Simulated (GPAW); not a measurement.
# The (001) face of hcp Ti (7-atom slab): surface electronic structure, part 3 of 3

How far below the vacuum do the levels of the (001) face of hcp Ti (7-atom slab) lie, and where along the normal do they sit?

GPAW 26.7.0; DFT, PBEsol, PAW datasets of GPAW, plane waves, scalar-relativistic.

So far, work function, upper face (eV): step 2 (relaxing the atoms) 4.46.

## Step 3: Layer-resolved bands, DOS and potential (continued)

The planar mean, electrostatic potential oscillates, so the rows of the table below give means over windows of 2.29 Å about each position, cut where the curve ends. Its maxima inside the range that stand out by 2 % of the span (Å: eV): 8.3: -1.62, 10.5: -0.453, 12.9: -0.304, 15.2: -0.304, 17.6: -0.453, 19.7: -1.62. Its minima: 7.3: -19.4, 9.3: -19.3, 11.6: -19.2, 14.0: -19.4, 16.4: -19.2, 18.7: -19.3, 20.8: -19.4.

From the Fermi level. The planar mean, electrostatic potential by z; means over each step:

| z (Å) | planar mean, electrostatic potential (eV) |
| --- | --- |
| 1.15 | 4.45 |
| 3.44 | 4.42 |
| 5.72 | 0.630 |
| 8.02 | -9.73 |
| 10.30 | -8.20 |
| 12.59 | -8.07 |
| 14.88 | -8.11 |
| 17.18 | -8.26 |
| 19.46 | -9.68 |
| 21.75 | -4.74 |
| 24.04 | 4.35 |
| 26.34 | 4.45 |

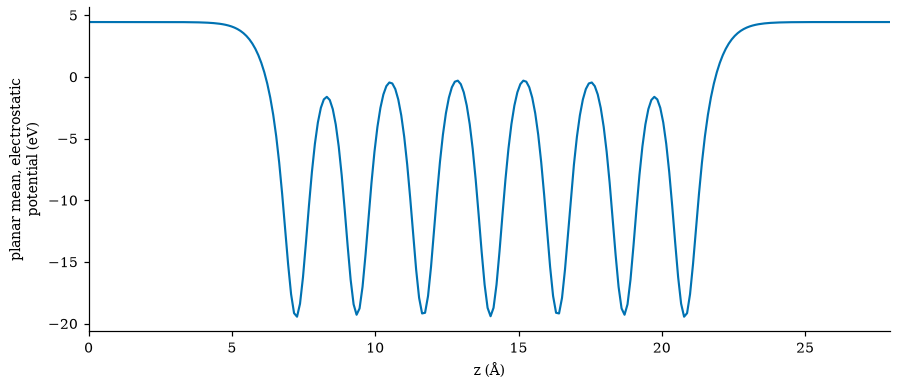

Planar mean, electrostatic potential, plotted against z.

The DOS has structure finer than the step of the table below, so its rows give means over 0.5 eV, whole bins alone (the curve runs from -7.3 to 0 eV). Peaks (eV: height): -1.80: 9.42, -1.00: 12.7.

DOS against E, zero at the Fermi level; means over each step:

| E (eV) | DOS (states/eV/cell) |
| --- | --- |
| -6.5 | 8.0e-4 |
| -6.0 | 0.154 |
| -5.5 | 0.482 |
| -5.0 | 0.722 |
| -4.5 | 0.974 |
| -4.0 | 1.35 |
| -3.5 | 1.80 |
| -3.0 | 2.91 |
| -2.5 | 5.90 |
| -2.0 | 8.54 |
| -1.5 | 7.80 |
| -1.0 | 11.1 |
| -0.5 | 9.90 |

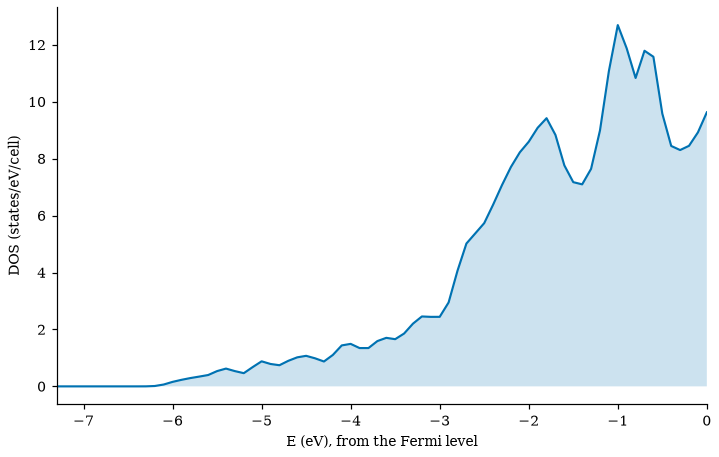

DOS against E.

Electrostatic potential energy averaged over the atom's compensation charge by atom:

| atom | electrostatic potential energy averaged over the atom's compensation charge (eV) |
| --- | --- |
| Ti1 | -77.1 |
| Ti2 | -76.9 |
| Ti3 | -77.1 |
| Ti4 | -77.1 |
| Ti5 | -77.1 |
| Ti6 | -76.9 |
| Ti7 | -77.1 |

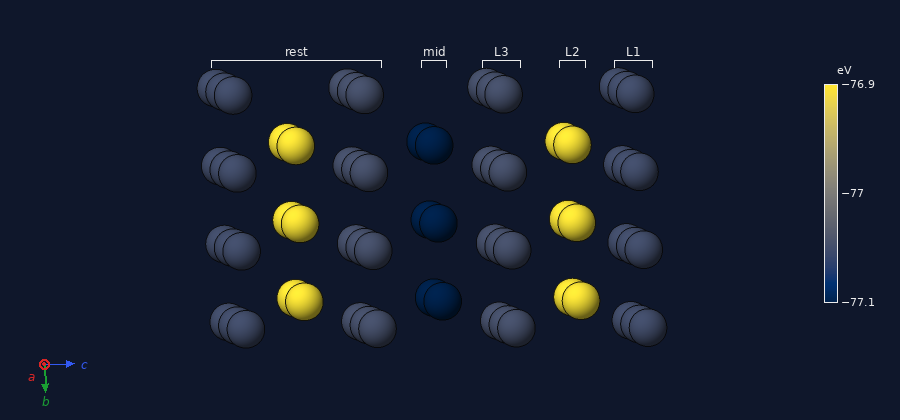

Atoms coloured by electrostatic potential energy averaged over the atom's compensation charge. 2×3×1 cells are drawn. Some periodic images of atoms are drawn too.

States with weight above 0.08 nearest the zero at K of the zone, within the window kept, -6.0 to 1.1 eV (levels that the program groups as degenerate share a row):

| E (eV) | weight, total | weight, top | weight, middle |
| --- | --- | --- | --- |
| -1.17 | 1.00 | 0.11 | 0.76 |
| -0.81 | 1.00 | 0.42 | 0.15 |
| -0.76 | 1.00 | 0.41 | 0.17 |
| -0.18 | 1.00 | 0.17 | 0.62 |
| -0.06 | 1.00 | 0.28 | 0.36 |
| -0.04 | 1.00 | 0.27 | 0.40 |
| 0.11 | 1.00 | 0.18 | 0.60 |
| 0.12 | 1.00 | 0.49 | 0.02 |
| 0.12 | 1.00 | 0.49 | 0.02 |
| 0.16 | 1.00 | 0.22 | 0.51 |

States with weight above 0.08 nearest the zero at Γ of the zone, within the window kept, -6.0 to 1.1 eV (levels that the program groups as degenerate share a row):

| E (eV) | weight, total | weight, top | weight, middle |
| --- | --- | --- | --- |
| -2.72 | 1.00 | 0.18 | 0.62 |
| -0.21 | 1.00 | 0.41 | 0.13 |
| -0.15 | 1.00 | 0.46 | 0.06 |
| 0.20 | 1.00 | 0.04 | 0.89 |
| 0.33 | 1.00 | 0.22 | 0.48 |
| 0.56 | 2.00 | 0.68 | 0.60 |
| 0.60 | 2.00 | 0.76 | 0.45 |
| 0.61 | 2.00 | 0.67 | 0.62 |
| 0.67 | 2.00 | 0.66 | 0.64 |
| 0.69 | 1.00 | 0.27 | 0.29 |

States with weight above 0.08 nearest the zero at M of the zone, within the window kept, -6.0 to 1.1 eV (levels that the program groups as degenerate share a row):

| E (eV) | weight, total | weight, top | weight, middle |
| --- | --- | --- | --- |
| -1.05 | 1.00 | 0.36 | 0.22 |
| -0.91 | 1.00 | 0.07 | 0.84 |
| -0.81 | 1.00 | 0.12 | 0.70 |
| -0.72 | 1.00 | 0.26 | 0.35 |
| 0.29 | 1.00 | 0.41 | 0.13 |
| 0.40 | 1.00 | 0.42 | 0.13 |
| 0.48 | 1.00 | 0.24 | 0.47 |
| 0.63 | 1.00 | 0.40 | 0.15 |
| 1.01 | 1.00 | 0.10 | 0.77 |
| 1.06 | 1.00 | 0.25 | 0.49 |

The largest force component on a free atom is 0.007 eV/Å, so the atoms are at rest for these settings too.

## Step 4: Summary of results

```
work function          : 4.45 eV
states held at the top : 0.12 eV at K (49 % on each face); 0.12 eV at K (49 % on each face); -0.15 eV at Γ (46 % on each face)
```

**Reading.** The Fermi level of the (001) face of hcp Ti (7-atom slab) lies 4.45 eV below the vacuum. 3 levels of weight over 0.3 between −3.0 and 3.0 eV at the labelled points keep to the outer layers (over 36 % in the top region, under 6 % in the middle), as surface states do (in so thin a slab a quantum-well level with a node in the middle can look the same); of these the nearest to the zero is at 0.12 eV (K), an empty state that only inverse or two-photon photoemission would see. Small or evenly spaced maxima in the DOS and spectra can be ripples of the k-mesh or the slab's few quantum-well levels. The slab's own atoms span 13.6 Å, so bulk bands appear as a few quantum-well levels, and states of the two faces can mix.

Measured cost of the runs behind these results (GPAW, PBEsol, Ti, 7 atoms, cutoff 420 eV), all on 4 MPI ranks of Arm Neoverse V2, shared host:

| run | k-mesh | wall time |
| --- | --- | --- |
| relaxation | 12×12×1 | 30 min |
| SCF and bands | 18×18×1 | 10 min |

[Logs are printed without paths, hosts, clocks, repeated set-up lines and the standing remarks that a program may print on its own settings, such as how far it seeks lower states.]

[Hosts, paths, dates, database ids (printed as entryN), source tags and the programs' standing remarks are cut or masked in the printed files.]

[Maps of the electrostatic potential energy from the unnamed code leave out the sawtooth potential of an applied field or a dipole correction, so their vacuum need not be flat; work functions include it.]
